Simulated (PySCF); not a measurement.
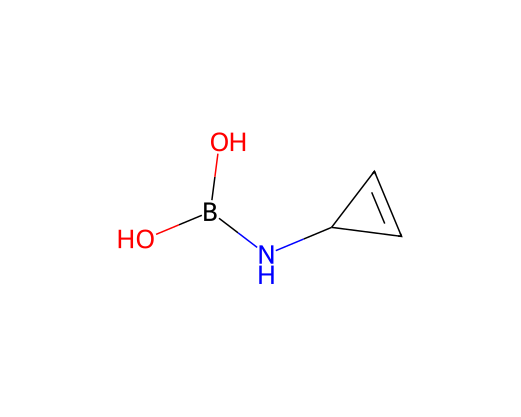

Structural formula above. The geometry was computed by an optimisation with GFN2-xTB. No frequency run is at hand to confirm it as a minimum.

What does the molecule look like in three dimensions?

The molecule is C3H6BNO2. SMILES: `OB(O)NC1C=C1`. Independent rings (smallest set): 1 of 3 members. Among its groups: alkene. Coordination, clear cases only: 2 O bent; 1 B trigonal planar; 1 N trigonal planar.

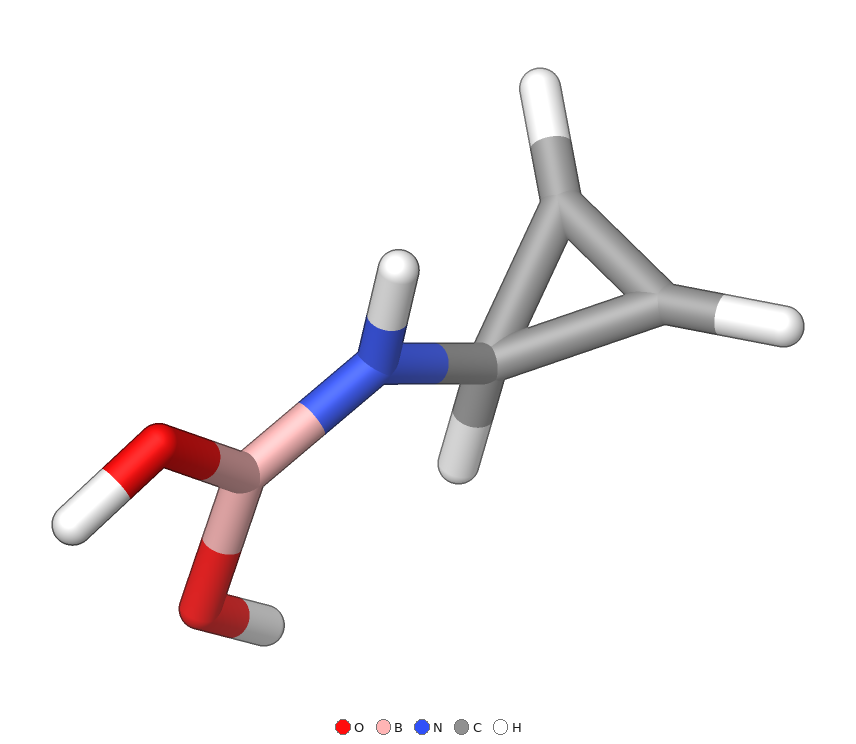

Cost: the TDDFT CAM-B3LYP/def2-SVPD run behind this (13 atoms in its input) needed 37 s on one thread of Arm Neoverse V1, with a peak memory of 0.89 GiB. The host was shared, so the time is rough.
